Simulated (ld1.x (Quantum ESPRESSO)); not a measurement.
Co: pseudopotential generation

System: cobalt (Co, Z = 27), core [Ar], reference valence 3d7 4s1.5 4p0.5, valence charge 9.
Method: ultrasoft potential, PBE, fully relativistic, made with ld1.x (Quantum ESPRESSO) 7.5.

### Input file
```
 &input
   title='Co', zed=27., rel=2, dft='PBE', iswitch=3,
   config='[Ar] 3d7 4s1.5 4p0.5 4f-2', rel_dist='average',
   nld=7, rlderiv=2.95, eminld=-3.0, emaxld=5.0, deld=0.02
 /
 &inputp
   pseudotype=3, tm=.true., lloc=-1, rcloc=1.10,
   nlcc=.false.,
   file_pseudopw='Co.UPF', file_wfcaegen='ae.wfc', file_wfcncgen='nc.wfc', file_beta='beta', file_chi='chi', file_wfcusgen='us.wfc'
 /
8
4S  1  0   1.50   0.00  1.60  1.75  0.0
4S  1  0   0.00   3.65  1.60  1.75  0.0
4P  2  1   0.50   0.00  2.15  2.70  0.0
4P  2  1   0.00   5.05  2.15  2.70  0.0
3D  3  2   7.00   0.00  1.30  1.45  0.0
3D  3  2   0.00  -0.35  1.30  1.45  0.0
4F  4  3  -2.00   0.35  2.00  2.50  0.0
4F  4  3  -2.00   2.20  2.00  2.50  0.0
 &test
   configts(1)='3d7 4s1.5 4p0.5'
 /
```

Hardware: 1 CPU thread, shared host.

Run as:
```bash
ld1.x < Co.in > Co.out
```

### Log
```
     Program LD1 v.7.5
     --------------------------- All-electron run ----------------------------

     Co
     dirac relativistic calculation

     atomic number is 27.00
     dft =PBE   lsd =0 sic =0 latt =0  beta=0.20 tr2=1.0E-14
     Exchange-correlation= PBE
                           (   1   4   3   4   0   0   0)
     mesh =1193 r(mesh) =  99.89935 a.u. xmin = -7.00 dx = 0.01250
     1 Ry =  13.60569312 eV, c = 137.03599908

     n l j   nl                  e(Ry)          e(Ha)          e(eV)
     Spin orbit split results
     1 0 0.5 1S 1( 2.00)      -558.0268      -279.0134     -7592.3420
     2 0 0.5 2S 1( 2.00)       -66.1235       -33.0618      -899.6566
     2 1 0.5 2P 1( 2.00)       -57.3689       -28.6844      -780.5434
     2 1 1.5 2P 1( 4.00)       -56.2794       -28.1397      -765.7201
     3 0 0.5 3S 1( 2.00)        -7.5965        -3.7983      -103.3558
     3 1 0.5 3P 1( 2.00)        -4.9863        -2.4932       -67.8427
     3 1 1.5 3P 1( 4.00)        -4.8502        -2.4251       -65.9903
     3 2 1.5 3D 1( 2.80)        -0.6815        -0.3407        -9.2720
     3 2 2.5 3D 1( 4.20)        -0.6673        -0.3336        -9.0791
     4 0 0.5 4S 1( 1.50)        -0.4474        -0.2237        -6.0873
     4 1 0.5 4P 1( 0.17)        -0.1300        -0.0650        -1.7688
     4 1 1.5 4P 1( 0.33)        -0.1261        -0.0631        -1.7163
     Averaged results
     1 0     1S 1( 2.00)      -558.0268      -279.0134     -7592.3420
     2 0     2S 1( 2.00)       -66.1235       -33.0618      -899.6566
     2 1     2P 1( 6.00)       -56.6426       -28.3213      -770.6612
     3 0     3S 1( 2.00)        -7.5965        -3.7983      -103.3558
     3 1     3P 1( 6.00)        -4.8956        -2.4478       -66.6078
     3 2     3D 1( 7.00)        -0.6730        -0.3365        -9.1563
     4 0     4S 1( 1.50)        -0.4474        -0.2237        -6.0873
     4 1     4P 1( 0.50)        -0.1274        -0.0637        -1.7338

     final scf error:  6.0E-15 reached in  28 iterations

     Etot =   -2786.204187 Ry,   -1393.102093 Ha,  -37908.239144 eV

     Ekin =    2828.053317 Ry,    1414.026659 Ha,   38477.625570 eV
     Encl =   -6679.006567 Ry,   -3339.503284 Ha,  -90872.513723 eV
     Eh   =    1183.399018 Ry,     591.699509 Ha,   16100.963885 eV
     Exc  =    -118.649955 Ry,     -59.324977 Ha,   -1614.314875 eV

     normalization and overlap integrals

     s(1S/1S) =  1.000000  <r> =   0.0562  <r2> =    0.0042  r(max) =   0.0366
     s(2S/2S) =  1.000000  <r> =   0.2553  <r2> =    0.0770  r(max) =   0.2131
     s(2P/2P) =  1.000000  <r> =   0.2228  <r2> =    0.0611  r(max) =   0.1702
     s(2P/2P) =  1.000000  <r> =   0.2259  <r2> =    0.0627  r(max) =   0.1723
     s(3S/3S) =  1.000000  <r> =   0.7736  <r2> =    0.6915  r(max) =   0.6648
     s(3P/3P) =  1.000000  <r> =   0.8096  <r2> =    0.7740  r(max) =   0.6731
     s(3P/3P) =  1.000000  <r> =   0.8193  <r2> =    0.7928  r(max) =   0.6816
     s(3D/3D) =  1.000000  <r> =   1.0604  <r2> =    1.5167  r(max) =   0.6648
     s(3D/3D) =  1.000000  <r> =   1.0675  <r2> =    1.5389  r(max) =   0.6731
     s(4S/4S) =  1.000000  <r> =   2.8473  <r2> =    9.4556  r(max) =   2.2914
     s(4P/4P) =  1.000000  <r> =   4.2239  <r2> =   21.6116  r(max) =   3.1320
     s(4P/4P) =  1.000000  <r> =   4.2852  <r2> =   22.2429  r(max) =   3.1714

     ------------------------ End of All-electron run ------------------------

     --------------------- Generating US pseudopotential ---------------------

      Generating local potential from pseudized AE potential:
      Matching radius rcloc =   1.1000

      Local pseudo, rcloc= 1.110 Estimated cut-off energy=    20.14 Ry

     Fully relativistic calculation: |psi|^2

     Wfc 4S LC norm =  0.99996650 SC norm =  0.00003174 missing  0.00000176

     Wfc 4P LC norm =  0.99998487 SC norm =  0.00001501 missing  0.00000012

     Wfc 4P LC norm =  0.99998529 SC norm =  0.00001171 missing  0.00000300

     Wfc 3D LC norm =  0.99978546 SC norm =  0.00021453 missing  0.00000001

     Wfc 3D LC norm =  0.99978737 SC norm =  0.00021237 missing  0.00000026

      Wfc   4S  rcut= 1.615  Using Troullier-Martins method
      Wfc-us  4S rcutus= 1.740  Estimated cut-off energy=    39.35 Ry

      Wfc   4S  rcut= 1.615  Using Troullier-Martins method
      Wfc-us  4S rcutus= 1.740  Estimated cut-off energy=    19.07 Ry

      Wfc   4P  rcut= 2.126  Using Troullier-Martins method
      Wfc-us  4P rcutus= 2.730  Estimated cut-off energy=     9.85 Ry

      Wfc   4P  rcut= 2.126  Using Troullier-Martins method
      Wfc-us  4P rcutus= 2.730  Estimated cut-off energy=     9.83 Ry

      Wfc   4P  rcut= 2.126  Using Troullier-Martins method
      Wfc-us  4P rcutus= 2.730  Estimated cut-off energy=    10.17 Ry

      Wfc   4P  rcut= 2.126  Using Troullier-Martins method
      Wfc-us  4P rcutus= 2.730  Estimated cut-off energy=    10.07 Ry

      Wfc   3D  rcut= 1.289  Using Troullier-Martins method
      Wfc-us  3D rcutus= 1.461  Estimated cut-off energy=    54.42 Ry

      Wfc   3D  rcut= 1.289  Using Troullier-Martins method
      Wfc-us  3D rcutus= 1.461  Estimated cut-off energy=    54.40 Ry

      Wfc   3D  rcut= 1.289  Using Troullier-Martins method
      Wfc-us  3D rcutus= 1.461  Estimated cut-off energy=    57.23 Ry

      Wfc   3D  rcut= 1.289  Using Troullier-Martins method
      Wfc-us  3D rcutus= 1.461  Estimated cut-off energy=    57.03 Ry

      Wfc   4F  rcut= 2.022  Using Troullier-Martins method
      Wfc-us  4F rcutus= 2.470  Estimated cut-off energy=    22.84 Ry

      Wfc   4F  rcut= 2.022  Using Troullier-Martins method
      Wfc-us  4F rcutus= 2.470  Estimated cut-off energy=    22.84 Ry

      Wfc   4F  rcut= 2.022  Using Troullier-Martins method
      Wfc-us  4F rcutus= 2.470  Estimated cut-off energy=    24.59 Ry

      Wfc   4F  rcut= 2.022  Using Troullier-Martins method
      Wfc-us  4F rcutus= 2.470  Estimated cut-off energy=    24.59 Ry

       Warning: n=1, l=0 expected 0 nodes, found 1
       Setting wfc to zero for this iteration
       (This warning will only be printed once per wavefunction)

       Zero norm: self consistency problem; state:  3 (l=  0, j=0.5)

     ------------------- End of pseudopotential generation -------------------

     --------------------------- All-electron run ----------------------------

     Co
     dirac relativistic calculation

     atomic number is 27.00
     dft =PBE   lsd =0 sic =0 latt =0  beta=0.20 tr2=1.0E-14
     Exchange-correlation= PBE
                           (   1   4   3   4   0   0   0)
     mesh =1193 r(mesh) =  99.89935 a.u. xmin = -7.00 dx = 0.01250
     1 Ry =  13.60569312 eV, c = 137.03599908

     n l j   nl                  e(Ry)          e(Ha)          e(eV)
     Spin orbit split results
     1 0 0.5 1S 1( 2.00)      -558.0268      -279.0134     -7592.3420
     2 0 0.5 2S 1( 2.00)       -66.1235       -33.0618      -899.6566
     2 1 0.5 2P 1( 2.00)       -57.3689       -28.6844      -780.5434
     2 1 1.5 2P 1( 4.00)       -56.2794       -28.1397      -765.7201
     3 0 0.5 3S 1( 2.00)        -7.5965        -3.7983      -103.3558
     3 1 0.5 3P 1( 2.00)        -4.9863        -2.4932       -67.8427
     3 1 1.5 3P 1( 4.00)        -4.8502        -2.4251       -65.9903
     3 2 1.5 3D 1( 2.80)        -0.6815        -0.3407        -9.2720
     3 2 2.5 3D 1( 4.20)        -0.6673        -0.3336        -9.0791
     4 0 0.5 4S 1( 1.50)        -0.4474        -0.2237        -6.0873
     4 1 0.5 4P 1( 0.17)        -0.1300        -0.0650        -1.7688
     4 1 1.5 4P 1( 0.33)        -0.1261        -0.0631        -1.7163
     Averaged results
     1 0     1S 1( 2.00)      -558.0268      -279.0134     -7592.3420
     2 0     2S 1( 2.00)       -66.1235       -33.0618      -899.6566
     2 1     2P 1( 6.00)       -56.6426       -28.3213      -770.6612
     3 0     3S 1( 2.00)        -7.5965        -3.7983      -103.3558
     3 1     3P 1( 6.00)        -4.8956        -2.4478       -66.6078
     3 2     3D 1( 7.00)        -0.6730        -0.3365        -9.1563
     4 0     4S 1( 1.50)        -0.4474        -0.2237        -6.0873
     4 1     4P 1( 0.50)        -0.1274        -0.0637        -1.7338

     final scf error:  6.0E-15 reached in  28 iterations

     Etot =   -2786.204187 Ry,   -1393.102093 Ha,  -37908.239144 eV

     Ekin =    2828.053317 Ry,    1414.026659 Ha,   38477.625570 eV
     Encl =   -6679.006567 Ry,   -3339.503284 Ha,  -90872.513723 eV
     Eh   =    1183.399018 Ry,     591.699509 Ha,   16100.963885 eV
     Exc  =    -118.649955 Ry,     -59.324977 Ha,   -1614.314875 eV

     normalization and overlap integrals

     s(1S/1S) =  1.000000  <r> =   0.0562  <r2> =    0.0042  r(max) =   0.0366
     s(2S/2S) =  1.000000  <r> =   0.2553  <r2> =    0.0770  r(max) =   0.2131
     s(2P/2P) =  1.000000  <r> =   0.2228  <r2> =    0.0611  r(max) =   0.1702
     s(2P/2P) =  1.000000  <r> =   0.2259  <r2> =    0.0627  r(max) =   0.1723
     s(3S/3S) =  1.000000  <r> =   0.7736  <r2> =    0.6915  r(max) =   0.6648
     s(3P/3P) =  1.000000  <r> =   0.8096  <r2> =    0.7740  r(max) =   0.6731
     s(3P/3P) =  1.000000  <r> =   0.8193  <r2> =    0.7928  r(max) =   0.6816
     s(3D/3D) =  1.000000  <r> =   1.0604  <r2> =    1.5167  r(max) =   0.6648
     s(3D/3D) =  1.000000  <r> =   1.0675  <r2> =    1.5389  r(max) =   0.6731
     s(4S/4S) =  1.000000  <r> =   2.8473  <r2> =    9.4556  r(max) =   2.2914
     s(4P/4P) =  1.000000  <r> =   4.2239  <r2> =   21.6116  r(max) =   3.1320
     s(4P/4P) =  1.000000  <r> =   4.2852  <r2> =   22.2429  r(max) =   3.1714

     ------------------------ End of All-electron run ------------------------

     Computing logarithmic derivative in   2.96072
       Zero norm: self consistency problem; state:  3 (l=  0, j=0.5)
       Zero norm: self consistency problem; state:  3 (l=  0, j=0.5)
       Zero norm: self consistency problem; state:  3 (l=  0, j=0.5)
       Zero norm: self consistency problem; state:  3 (l=  0, j=0.5)
       Zero norm: self consistency problem; state:  3 (l=  0, j=0.5)
       Zero norm: self consistency problem; state:  3 (l=  0, j=0.5)

       Warning: n=2, l=1 expected 0 nodes, found 1
       Setting wfc to zero for this iteration
       (This warning will only be printed once per wavefunction)

       Zero norm: self consistency problem; state:  5 (l=  1, j=1.5)
       Zero norm: self consistency problem; state:  3 (l=  0, j=0.5)
       Zero norm: self consistency problem; state:  5 (l=  1, j=1.5)
       Zero norm: self consistency problem; state:  3 (l=  0, j=0.5)
       Zero norm: self consistency problem; state:  5 (l=  1, j=1.5)
       Zero norm: self consistency problem; state:  3 (l=  0, j=0.5)
       Zero norm: self consistency problem; state:  3 (l=  0, j=0.5)
       Zero norm: self consistency problem; state:  3 (l=  0, j=0.5)
       Zero norm: self consistency problem; state:  3 (l=  0, j=0.5)
       Zero norm: self consistency problem; state:  5 (l=  1, j=1.5)
       Zero norm: self consistency problem; state:  3 (l=  0, j=0.5)
       Zero norm: self consistency problem; state:  5 (l=  1, j=1.5)
       Zero norm: self consistency problem; state:  3 (l=  0, j=0.5)
       Zero norm: self consistency problem; state:  4 (l=  1, j=0.5)
       Zero norm: self consistency problem; state:  5 (l=  1, j=1.5)
       Zero norm: self consistency problem; state:  3 (l=  0, j=0.5)
       Zero norm: self consistency problem; state:  4 (l=  1, j=0.5)
       Zero norm: self consistency problem; state:  5 (l=  1, j=1.5)
       Zero norm: self consistency problem; state:  3 (l=  0, j=0.5)
       Zero norm: self consistency problem; state:  4 (l=  1, j=0.5)
       Zero norm: self consistency problem; state:  5 (l=  1, j=1.5)
       Zero norm: self consistency problem; state:  3 (l=  0, j=0.5)
       Zero norm: self consistency problem; state:  4 (l=  1, j=0.5)
       Zero norm: self consistency problem; state:  5 (l=  1, j=1.5)
       Zero norm: self consistency problem; state:  3 (l=  0, j=0.5)
       Zero norm: self consistency problem; state:  4 (l=  1, j=0.5)
       Zero norm: self consistency problem; state:  5 (l=  1, j=1.5)
       Zero norm: self consistency problem; state:  3 (l=  0, j=0.5)
       Zero norm: self consistency problem; state:  4 (l=  1, j=0.5)
       Zero norm: self consistency problem; state:  5 (l=  1, j=1.5)
       Zero norm: self consistency problem; state:  3 (l=  0, j=0.5)
       Zero norm: self consistency problem; state:  4 (l=  1, j=0.5)
       Zero norm: self consistency problem; state:  5 (l=  1, j=1.5)
       Zero norm: self consistency problem; state:  3 (l=  0, j=0.5)
       Zero norm: self consistency problem; state:  4 (l=  1, j=0.5)
       Zero norm: self consistency problem; state:  5 (l=  1, j=1.5)
       Zero norm: self consistency problem; state:  3 (l=  0, j=0.5)
       Zero norm: self consistency problem; state:  4 (l=  1, j=0.5)
       Zero norm: self consistency problem; state:  5 (l=  1, j=1.5)
       Zero norm: self consistency problem; state:  3 (l=  0, j=0.5)
       Zero norm: self consistency problem; state:  4 (l=  1, j=0.5)
       Zero norm: self consistency problem; state:  5 (l=  1, j=1.5)
       Zero norm: self consistency problem; state:  3 (l=  0, j=0.5)
       Zero norm: self consistency problem; state:  4 (l=  1, j=0.5)
       Zero norm: self consistency problem; state:  5 (l=  1, j=1.5)
       Zero norm: self consistency problem; state:  3 (l=  0, j=0.5)
       Zero norm: self consistency problem; state:  4 (l=  1, j=0.5)
       Zero norm: self consistency problem; state:  5 (l=  1, j=1.5)
       Zero norm: self consistency problem; state:  3 (l=  0, j=0.5)
       Zero norm: self consistency problem; state:  4 (l=  1, j=0.5)
       Zero norm: self consistency problem; state:  5 (l=  1, j=1.5)
       Zero norm: self consistency problem; state:  3 (l=  0, j=0.5)
       Zero norm: self consistency problem; state:  4 (l=  1, j=0.5)
       Zero norm: self consistency problem; state:  5 (l=  1, j=1.5)
       Zero norm: self consistency problem; state:  3 (l=  0, j=0.5)
       Zero norm: self consistency problem; state:  4 (l=  1, j=0.5)
       Zero norm: self consistency problem; state:  5 (l=  1, j=1.5)
       Zero norm: self consistency problem; state:  3 (l=  0, j=0.5)
       Zero norm: self consistency problem; state:  4 (l=  1, j=0.5)
       Zero norm: self consistency problem; state:  5 (l=  1, j=1.5)
       Zero norm: self consistency problem; state:  3 (l=  0, j=0.5)
       Zero norm: self consistency problem; state:  4 (l=  1, j=0.5)
       Zero norm: self consistency problem; state:  5 (l=  1, j=1.5)
       Zero norm: self consistency problem; state:  3 (l=  0, j=0.5)
       Zero norm: self consistency problem; state:  4 (l=  1, j=0.5)
       Zero norm: self consistency problem; state:  5 (l=  1, j=1.5)
       Zero norm: self consistency problem; state:  3 (l=  0, j=0.5)
       Zero norm: self consistency problem; state:  4 (l=  1, j=0.5)
       Zero norm: self consistency problem; state:  5 (l=  1, j=1.5)
       Zero norm: self consistency problem; state:  3 (l=  0, j=0.5)
       Zero norm: self consistency problem; state:  4 (l=  1, j=0.5)
       Zero norm: self consistency problem; state:  5 (l=  1, j=1.5)
       Zero norm: self consistency problem; state:  3 (l=  0, j=0.5)
       Zero norm: self consistency problem; state:  4 (l=  1, j=0.5)
       Zero norm: self consistency problem; state:  5 (l=  1, j=1.5)
       Zero norm: self consistency problem; state:  3 (l=  0, j=0.5)
       Zero norm: self consistency problem; state:  4 (l=  1, j=0.5)
       Zero norm: self consistency problem; state:  5 (l=  1, j=1.5)
       Zero norm: self consistency problem; state:  3 (l=  0, j=0.5)
       Zero norm: self consistency problem; state:  4 (l=  1, j=0.5)
       Zero norm: self consistency problem; state:  5 (l=  1, j=1.5)
       Zero norm: self consistency problem; state:  3 (l=  0, j=0.5)
       Zero norm: self consistency problem; state:  4 (l=  1, j=0.5)
       Zero norm: self consistency problem; state:  5 (l=  1, j=1.5)

 %%%%%%%%%%%%%%%%%%%%%%%%%%%%%%%%%%%%%%%%%%%%%%%%%%%%%%%%%%%%%%%%%%%%%%%%%%%%%%
     Error in routine run_pseudo (1):
     Errors in PS-KS equation
 %%%%%%%%%%%%%%%%%%%%%%%%%%%%%%%%%%%%%%%%%%%%%%%%%%%%%%%%%%%%%%%%%%%%%%%%%%%%%%

     stopping ...
```

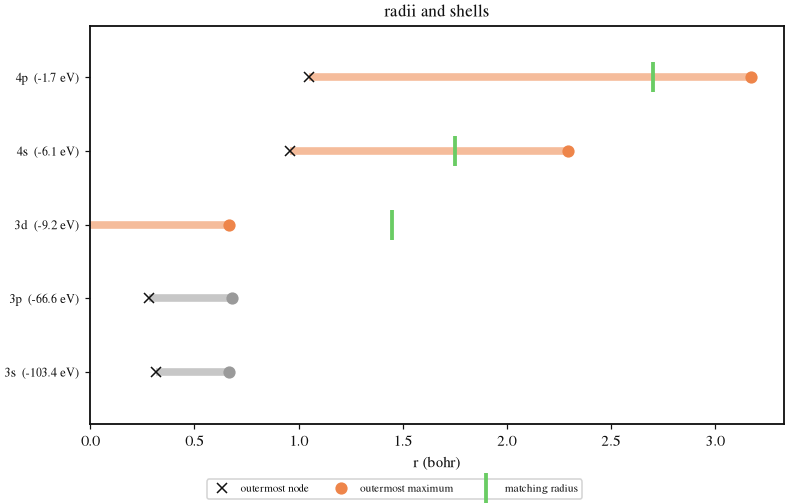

*Outer shells of the all-electron reference atom: each bar runs from the outermost node (or the nucleus) to the outermost maximum of u(r); the tick is the radius chosen for the pseudo-wave. Shells without a tick have no pseudo-wave of their own. Levels, nodes and maxima are from ld1.x, scalar-relativistic.*

- Radii against the shells: 3d: 1.45 bohr, outside the maximum; 4s: 1.75 bohr, between node and maximum; 4p: 2.70 bohr, between node and maximum.

### Outcome

```tsv
quantity	value
outcome	ended with an error
wall time	1.6 s
```

### What went wrong

The generator stopped with the message “run_pseudo: Errors in PS-KS equation”. In words: the pseudo-atom solver did not find the valence states with the expected number of nodes, which is the usual sign of a ghost state.
